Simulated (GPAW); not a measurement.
# carbon nanotube (3, 3); an Al atom over a ring: current against bias, fitted and tested on a withheld row

System: carbon nanotube (3, 3); an Al atom over a ring, 144 C and 1 Al in the cell. Cell as run: a = 12.068, b = 12.068, c = 29.514 Å, angles 90.0, 90.0, 90.0°, 145 atoms. From the study “The basis that the transmission of a carbon nanotube (3, 3); an Al atom over a ring needs”.

Method: GPAW LCAO, PAW setups; Landauer transmission from Green's functions with principal layers (ASE), zero bias; GPAW LCAO, PAW setups; Landauer transmission from Green's functions with principal layers (ASE), zero bias (GPAW 26.7.0). Settings shared by all rows: szp(dzp) basis, PBE, grid spacing 0.2 Å, smearing width 0.1 eV, energies (-2, 2, 0.05) eV, broadening 0.0001 eV, 1×1×3 SCF mesh, 15 k-points along the leads, period 7.37854 Å, temperature 300 K, collinear spin, repeats 2, starting moments on C, summing to 2.5 μB. The geometry was built from estimated bond lengths and not relaxed, so the numbers describe this model structure. The currents use the zero-bias T(E) throughout, which holds only while the bias is small against the distance to the nearest feature. One magnetic start was tried; another order may lie lower.

Current through one cell, from the zero-bias transmission. not self-consistent under bias; the bias window is split evenly.

Computed values, one withheld:

| bias (V) | current (μA) |
| --- | --- |
| 0.1 | 15.0 |
| 0.2 | 30.0 |
| 0.5 | ? |
| 1 | 136.3 |
| 1.5 | 202.5 |
| 2 | 310.5 |

Choose a law, fit it, and give the withheld current (bias = 0.5 V).

**Law.** With a transmission fixed at zero bias and a window split evenly, the current is odd in the bias: the first term is the conductance and the next ones follow the change of the transmission across the window. In symbols, I = c1 V + c3 V³ + c5 V⁵, with current in μA.

**Fit.** Least squares on 5 rows gives c1 = 147.773, c3 = -15.492 and c5 = 4.3412.

| bias (V) | computed | fit | computed − fit |
| --- | --- | --- | --- |
| 0.1 | 15.0 | 14.76 | 0.24 |
| 0.2 | 30.0 | 29.43 | 0.57 |
| 1 | 136.3 | 136.62 | -0.32 |
| 1.5 | 202.5 | 202.34 | 0.16 |
| 2 | 310.5 | 310.53 | -0.03 |

In this fit the linear term is a conductance of 1.91 G₀ (G₀ = 77.48 μS).

**Prediction.** At bias = 0.5 V the law predicts 72.09 μA. The computed value is 73.6 μA, 1.51 above the prediction (2.1 % of it). The row lies between fitted rows, so this is an interpolation. The miss is 4.7 times the rms residual of the fit, 0.32.

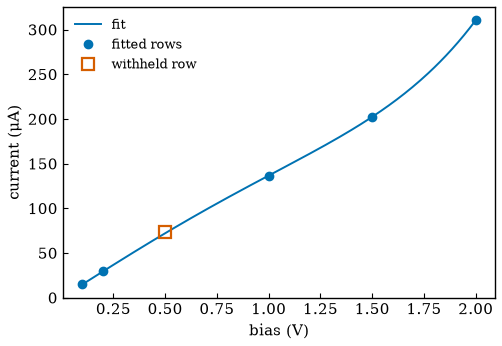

The rows, the fitted law and the withheld row.

Run time: 43 min on 1 thread of Arm Neoverse V1, shared host (GPAW, transmission, PBE, LCAO, spin-polarised, AlC144, 145 atoms, k-mesh 1×1×3, basis szp(dzp), transverse mesh 1×1).

[Hosts, paths, dates, database ids (printed as entryN), source tags and the programs' standing remarks are cut or masked in the printed files.]
